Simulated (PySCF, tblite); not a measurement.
# C14H16O3S: electronic excitations, NMR shifts

Wanted: electronic excitations, NMR shifts for C14H16O3S (`CCCCS(=O)(=O)Oc1ccc2ccccc2c1`).

Computed with tblite 0.8.0 and PySCF 2.14.0 and routines of our own; the level stands in each step. Atoms count from 0.

## Step 1: The starting structure

34 atoms, charge 0, multiplicity 1; geometry from: force field, distance geometry or constructed start.

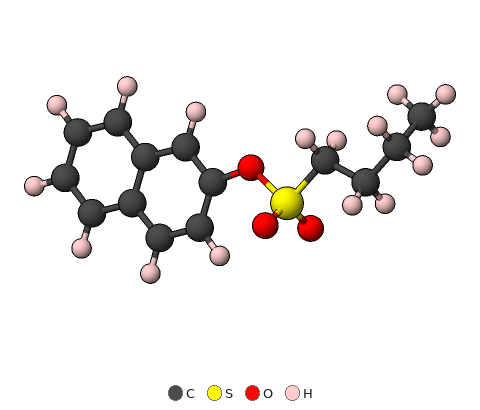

The starting geometry (carbon dark grey, sulfur yellow, oxygen red, hydrogen pink).

## Step 2: Relaxing the molecule with GFN2-xTB

What the job is given:

```
{"job": {"kind": "relax", "xc": "GFN2-xTB", "basis": "xTB"}, "charge": 0, "multiplicity": 1}
C      5.661600    -0.082100    -0.899700
C      5.336600     0.393600     0.505800
C      4.076400    -0.237600     1.094200
C      2.804300     0.178300     0.342200
S      1.343400    -0.482400     1.143900
O      1.361400    -1.925300     1.009700
O      1.189900     0.172900     2.422100
O      0.270900     0.142600     0.087700
C     -1.082300    -0.057700     0.206900
C     -1.711600    -0.787400     1.216300
C     -3.103900    -0.913700     1.225200
C     -3.893000    -0.312700     0.234900
C     -5.293000    -0.429300     0.242000
C     -6.055900     0.175000    -0.761100
C     -5.440500     0.912100    -1.767000
C     -4.050300     1.035400    -1.776500
C     -3.260500     0.433300    -0.787500
C     -1.862100     0.545400    -0.788500
H      4.898000     0.255600    -1.610000
H      5.721400    -1.171200    -0.940600
H      6.617400     0.331100    -1.221100
H      6.182900     0.135400     1.163700
H      5.257500     1.488400     0.528200
H      3.983600     0.062800     2.142900
H      4.166500    -1.325400     1.096000
H      2.801200    -0.210100    -0.673900
H      2.701500     1.265700     0.326500
H     -1.148900    -1.272900     2.009200
H     -3.566900    -1.488200     2.022400
H     -5.790800    -0.997300     1.020500
H     -7.136700     0.075700    -0.745900
H     -6.037800     1.380200    -2.542400
H     -3.584100     1.610700    -2.581500
H     -1.364000     1.116900    -1.567400
```

Run with:

```console
$ OMP_NUM_THREADS=1 python large_run.py task.json out
```

This one command runs all jobs of the session in turn.

The log of the run:

```text
step      E/eV     max force
  0   -1458.33421    1.471
  1   -1458.45202    0.682
  2   -1458.47944    0.399
  3   -1458.49763    0.234
  4   -1458.50401    0.274
  5   -1458.50830    0.246
  6   -1458.51222    0.141
  7   -1458.51552    0.121
  8   -1458.51783    0.145
  9   -1458.51996    0.116
 10   -1458.52168    0.088
 11   -1458.52238    0.078
 12   -1458.52383    0.069
 13   -1458.52455    0.075
 14   -1458.52568    0.102
 15   -1458.52680    0.107
 16   -1458.52794    0.069
 17   -1458.52883    0.065
 18   -1458.52965    0.065
 19   -1458.53065    0.083
 20   -1458.53190    0.080
 21   -1458.53299    0.060
 22   -1458.53367    0.046
 23   -1458.53406    0.034
 24   -1458.53433    0.028
 25   -1458.53456    0.026
 26   -1458.53474    0.025
 27   -1458.53491    0.030
 28   -1458.53508    0.034
 29   -1458.53525    0.027
 30   -1458.53546    0.028
 31   -1458.53575    0.037
 32   -1458.53612    0.038
 33   -1458.53648    0.030
 34   -1458.53672    0.027
 35   -1458.53689    0.023
 36   -1458.53708    0.027
 37   -1458.53733    0.029
 38   -1458.53760    0.026
 39   -1458.53786    0.031
 40   -1458.53812    0.033
 41   -1458.53846    0.043
 42   -1458.53886    0.043
 43   -1458.53924    0.037
 44   -1458.53953    0.042
 45   -1458.53976    0.040
 46   -1458.54001    0.037
 47   -1458.54026    0.031
 48   -1458.54048    0.031
 49   -1458.54066    0.032
 50   -1458.54085    0.038
 51   -1458.54111    0.039
 52   -1458.54147    0.041
 53   -1458.54188    0.046
 54   -1458.54226    0.036
 55   -1458.54257    0.038
 56   -1458.54281    0.028
 57   -1458.54303    0.030
 58   -1458.54322    0.026
 59   -1458.54339    0.023
 60   -1458.54354    0.024
 61   -1458.54371    0.024
 62   -1458.54390    0.031
 63   -1458.54410    0.026
 64   -1458.54428    0.027
 65   -1458.54446    0.031
 66   -1458.54468    0.030
 67   -1458.54496    0.035
 68   -1458.54523    0.031
 69   -1458.54544    0.030
 70   -1458.54558    0.027
 71   -1458.54570    0.021
 72   -1458.54580    0.019
```

Step by step:

| step | energy from step 0 (eV) | largest force (eV/Å) |
| --- | --- | --- |
| 0 | 0.0000 | 1.4711 |
| 1 | -0.1178 | 0.6823 |
| 2 | -0.1452 | 0.3991 |
| 3 | -0.1634 | 0.2337 |
| 4 | -0.1698 | 0.2739 |
| 5 | -0.1741 | 0.2463 |
| 6 | -0.1780 | 0.1411 |
| 7 | -0.1813 | 0.1213 |
| 8 | -0.1836 | 0.1447 |
| 13 | -0.1903 | 0.0748 |
| 18 | -0.1954 | 0.0658 |
| 24 | -0.2001 | 0.0281 |
| 29 | -0.2010 | 0.0269 |
| 35 | -0.2027 | 0.0234 |
| 40 | -0.2039 | 0.0323 |
| 46 | -0.2058 | 0.0373 |
| 51 | -0.2069 | 0.0395 |
| 57 | -0.2088 | 0.0304 |
| 62 | -0.2097 | 0.0306 |
| 68 | -0.2110 | 0.0311 |
| 69 | -0.2112 | 0.0303 |
| 70 | -0.2114 | 0.0267 |
| 71 | -0.2115 | 0.0208 |
| 72 | -0.2116 | 0.0188 |

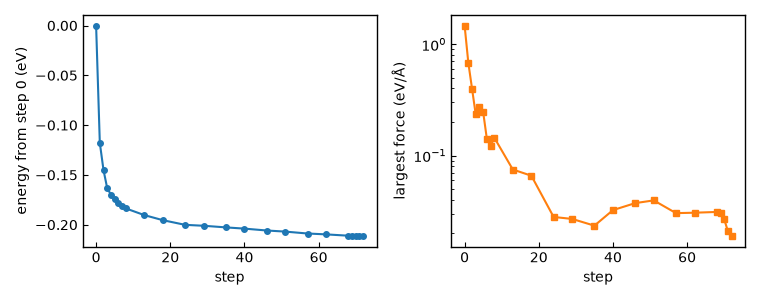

Energy and force, step by step.

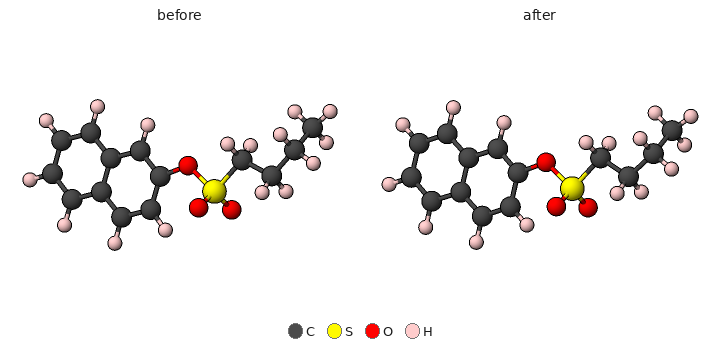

Before and after, at one scale.

Distances of close pairs at the start and the end, largest changes first:

| bond | before (Å) | after (Å) | change (Å) |
| --- | --- | --- | --- |
| C9–C10 | 1.398 | 1.367 | -0.032 |
| C12–C13 | 1.398 | 1.367 | -0.031 |
| C8–C17 | 1.401 | 1.372 | -0.029 |
| C14–C15 | 1.396 | 1.367 | -0.029 |
| S4–O5 | 1.449 | 1.429 | -0.020 |
| C2–C3 | 1.535 | 1.517 | -0.019 |
| S4–O6 | 1.445 | 1.429 | -0.015 |
| C15–H32 | 1.094 | 1.080 | -0.013 |

The next job starts from the end point, and lists it.

## Step 3: Harmonic vibrations with GFN2-xTB

What the job is given:

```
{"job": {"kind": "ir", "xc": "GFN2-xTB", "basis": "xTB"}, "charge": 0, "multiplicity": 1}
C      5.707630    -0.127849    -0.800787
C      5.338644     0.312268     0.611558
C      3.995697    -0.247804     1.088333
C      2.819615     0.234954     0.261491
S      1.330598    -0.415378     1.029461
O      1.294087    -1.840331     0.926635
O      1.138856     0.162414     2.322548
O      0.282155     0.237746    -0.027511
C     -1.080161     0.042560     0.078507
C     -1.633303    -0.712968     1.126807
C     -2.987595    -0.880426     1.198825
C     -3.848164    -0.307798     0.239332
C     -5.248511    -0.465501     0.293539
C     -6.053194     0.103614    -0.653337
C     -5.494436     0.855765    -1.698710
C     -4.140858     1.026905    -1.779541
C     -3.282500     0.453033    -0.817549
C     -1.883932     0.613888    -0.874726
H      5.009982     0.273481    -1.531237
H      5.703301    -1.212515    -0.877770
H      6.703248     0.229068    -1.054775
H      6.113990    -0.024392     1.301792
H      5.305160     1.402661     0.653956
H      3.821736     0.055354     2.123072
H      4.012421    -1.338845     1.061439
H      2.824554    -0.151080    -0.751231
H      2.722051     1.315597     0.268481
H     -0.969723    -1.146390     1.856636
H     -3.416883    -1.460507     2.002399
H     -5.675010    -1.045187     1.099229
H     -7.124995    -0.019297    -0.605693
H     -6.144644     1.299161    -2.439026
H     -3.706121     1.604762    -2.582319
H     -1.441765     1.190786    -1.672489
```

The log of the run:

```text
mode    cm-1     km/mol
  1     -13.2      0.09
  2      26.0      0.17
  3      35.3      0.19
  4      46.7      0.77
  5      59.5      4.28
  6     105.9      0.04
  7     109.5      1.39
  8     132.5      3.92
  9     167.3      0.65
 10     195.6      1.58
 11     216.7     10.62
 12     228.0      0.24
 13     261.7      0.20
 14     279.3      0.86
 15     289.2      0.37
 16     362.8      1.83
 17     374.5      0.80
 18     405.8     33.84
 19     414.3     16.58
 20     444.7      1.97
 21     457.2     65.94
 22     473.1     48.21
 23     500.3      9.14
 24     500.6     10.85
 25     548.8    269.30
 26     580.0     13.09
 27     605.3      2.00
 28     679.4    155.76
 29     720.3      0.85
 30     734.6    148.45
 31     751.6    301.75
 32     758.6      2.81
 33     775.2     21.05
 34     802.4      7.36
 35     816.3      3.24
 36     831.0     48.23
 37     865.5      3.52
 38     878.2     15.62
 39     878.3     37.72
 40     904.4      1.60
 41     909.9      0.20
 42     918.6      1.39
 43     922.9      3.88
 44     928.5      0.08
 45     968.7    204.97
 46     999.7      0.41
 47    1024.4      3.37
 48    1078.9      0.60
 49    1104.6     52.00
 50    1121.4    226.83
 51    1133.0     14.65
 52    1142.1     34.89
 53    1153.7    111.10
 54    1159.3     56.93
 55    1172.1      0.60
 56    1179.3      8.61
 57    1184.9     12.05
 58    1224.2     12.76
 59    1246.3    188.47
 60    1247.0     22.92
 61    1253.5     29.97
 62    1262.8     23.53
 63    1280.1    473.97
 64    1333.6      2.03
 65    1334.3      0.08
 66    1345.8      3.19
 67    1362.3     40.71
 68    1399.8      9.99
 69    1413.3      5.08
 70    1420.3      2.56
 71    1430.6     41.43
 72    1448.2     50.07
 73    1482.3      2.91
 74    1488.5      0.57
 75    1501.7      2.99
 76    1507.5     33.70
 77    1508.2      4.18
 78    1564.1      1.58
 79    1602.8     66.69
 80    1611.0      3.62
 81    2979.1     13.62
 82    2985.6     17.85
 83    2995.5     37.84
 84    2999.4     25.23
 85    3030.3      7.57
 86    3038.0     47.23
 87    3041.3     48.14
 88    3045.8      5.80
 89    3049.3     30.01
 90    3072.1      3.17
 91    3076.3      2.48
 92    3083.2     35.17
 93    3084.9     38.08
 94    3093.0     65.57
 95    3096.5     12.35
 96    3127.6      5.39
```

Which atoms move in the most intense modes:

| cm⁻¹ | km/mol | atoms |
| --- | --- | --- |
| 549 | 269.3 | S4 28 %, O7 12 % |
| 679 | 155.8 | O7 46 %, C10 16 %, S4 12 % |
| 735 | 148.4 | O7 27 %, C3 17 % |
| 752 | 301.8 | C3 22 %, S4 18 %, O7 11 % |
| 969 | 205.0 | C9 30 %, C17 19 %, O7 16 % |
| 1121 | 226.8 | O5 26 %, O6 26 %, S4 19 % |
| 1246 | 188.5 | C8 24 %, C16 20 %, H32 11 %, C11 10 % |
| 1280 | 474.0 | S4 42 %, O5 26 %, O6 26 % |

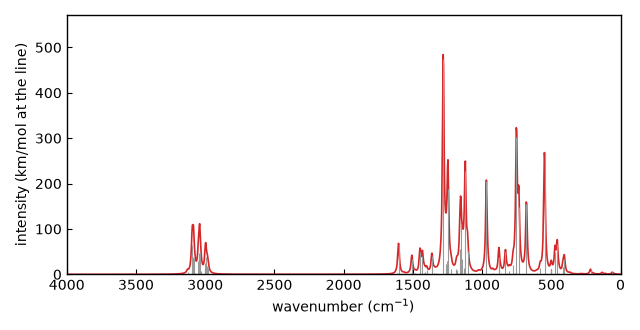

The infrared spectrum from these modes, unscaled. Lines are broadened to a width of 14 cm⁻¹ (Lorentzian).

## Step 4: Electronic excitations: TDA CAM-B3LYP/def2-SVP

The job, as its differences from that of step 3:

```diff
@@ -1,2 +1,2 @@
-{"job": {"kind": "ir", "xc": "GFN2-xTB", "basis": "xTB"}, "charge": 0, "multiplicity": 1}
+{"job": {"kind": "uv", "basis": "def2-SVP", "grid": 1, "kgrid": 0, "vcut": 1.5, "nstates": 6, "ntriplets": 2, "tda": true, "delta": ["ip_vertical"], "pop": true, "xc": "CAM-B3LYP"}, "charge": 0, "multiplicity": 1}
 C      5.707630    -0.127849    -0.800787
```

With the program's defaults for keys left out, this is: TDA CAM-B3LYP/def2-SVP, vertical, gas phase, core orbitals frozen in the response, virtual orbitals cut by energy.

The log of the run:

```text
start: PBE on a coarse grid of 28553 points
cycle   1  E = -1164.4650367717  dE =  3.264e+00  |g| = 1.455e+00  |ddm| = 7.606e+00
cycle   2  E = -1162.8002667828  dE =  1.665e+00  |g| = 3.221e+00  |ddm| = 4.715e+00
cycle   3  E = -1164.8122067141  dE = -2.012e+00  |g| = 6.639e-01  |ddm| = 3.711e+00
cycle   4  E = -1164.9013524257  dE = -8.915e-02  |g| = 2.489e-01  |ddm| = 1.011e+00
cycle   5  E = -1164.9109384692  dE = -9.586e-03  |g| = 1.160e-01  |ddm| = 3.324e-01
cycle   6  E = -1164.9138804749  dE = -2.942e-03  |g| = 3.504e-02  |ddm| = 1.589e-01
cycle   7  E = -1164.9141930758  dE = -3.126e-04  |g| = 1.287e-02  |ddm| = 5.698e-02
cycle   8  E = -1164.9142344571  dE = -4.138e-05  |g| = 4.505e-03  |ddm| = 1.955e-02
final grid: 123640 points
cycle   9  E = -1165.8528422668  dE = -1.202e-02  |g| = 1.083e-01  |ddm| = 6.753e-01
cycle  10  E = -1165.8518599921  dE =  9.823e-04  |g| = 1.336e-01  |ddm| = 2.144e-01
cycle  11  E = -1165.8551281774  dE = -3.268e-03  |g| = 1.158e-02  |ddm| = 1.167e-01
cycle  12  E = -1165.8551488705  dE = -2.069e-05  |g| = 7.590e-03  |ddm| = 1.852e-02
cycle  13  E = -1165.8551611320  dE = -1.226e-05  |g| = 1.657e-03  |ddm| = 9.090e-03
cycle  14  E = -1165.8551625112  dE = -1.379e-06  |g| = 3.729e-04  |ddm| = 2.312e-03
cycle  15  E = -1165.8551617592  dE =  7.520e-07  |g| = 1.828e-04  |ddm| = 9.919e-04
cycle  16  E = -1165.8551602134  dE =  1.546e-06  |g| = 6.708e-05  |ddm| = 4.146e-04
converged SCF energy = -1165.8551602134
Vertical ionisation energy (delta-SCF) = 7.9513 eV   <S^2> = 0.776

Static polarisability (au): isotropic 174.960, principal 98.114 163.569 263.196

Singlet excitations
state   eV       nm        f      main configurations
  1   4.6970    264.0   0.01866   H-1->L 0.37, H->L+1 0.35, H->L 0.22
  2   5.0025    247.8   0.07787   H->L 0.64, H-1->L 0.15, H->L+1 0.12
  3   6.4891    191.1   0.41073   H->L+2 0.51, H-2->L 0.26, H->L+1 0.09
  4   6.5772    188.5   0.49918   H-1->L+2 0.27, H-2->L+1 0.19, H->L+2 0.12
  5   6.6616    186.1   1.36650   H->L+1 0.25, H-1->L 0.19, H-1->L+1 0.18
  6   6.9017    179.6   0.59920   H-1->L+1 0.56, H-1->L+2 0.10

Triplet excitations (Tamm-Dancoff, eV): 3.0834 4.1454
```

It took 3.7 min on 1 thread of Arm Neoverse N1, shared host; peak memory 0.62 GiB.

Frontier orbitals and where they lie:

| orbital | eV | atoms |
| --- | --- | --- |
| HOMO−4 | -10.33 | O5 24 %, O6 21 %, C3 15 % |
| HOMO−3 | -10.07 | O5 33 %, O6 32 %, C10 8 % |
| HOMO−2 | -9.57 | C12 17 %, C17 17 %, C16 15 % |
| HOMO−1 | -8.13 | C9 21 %, C11 18 %, C14 18 % |
| HOMO | -7.38 | C17 19 %, C15 16 %, C12 14 % |
| LUMO | -0.12 | C10 18 %, C12 16 %, C17 15 % |
| LUMO+1 | 0.80 | C16 18 %, C13 16 %, C11 16 % |
| LUMO+2 | 1.96 | C15 15 %, C12 15 %, C10 14 % |
| LUMO+3 | 2.24 | H18 10 %, H22 10 %, H26 9 % |

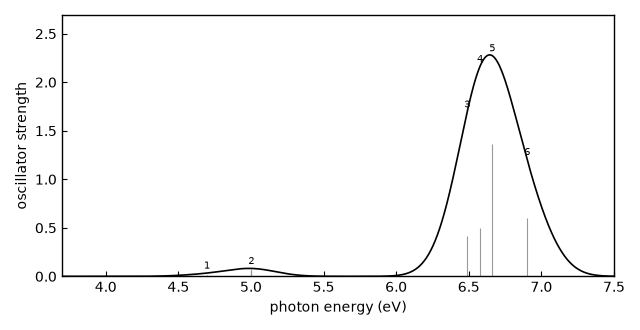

Absorption spectrum from the 6 singlet states computed; above the last one it falls off for lack of states. Lines are broadened to a width of 0.40 eV (Gaussian).

Ground-state properties from the same run:

| property | computed |
| --- | --- |
| dipole moment (D) | 2.93 |
| polarisability (Å³) | 25.93 |
| HOMO–LUMO gap (eV) | 7.26 |
| −ε(HOMO) (eV) | 7.38 |

(Continued in part 2 of 2.)
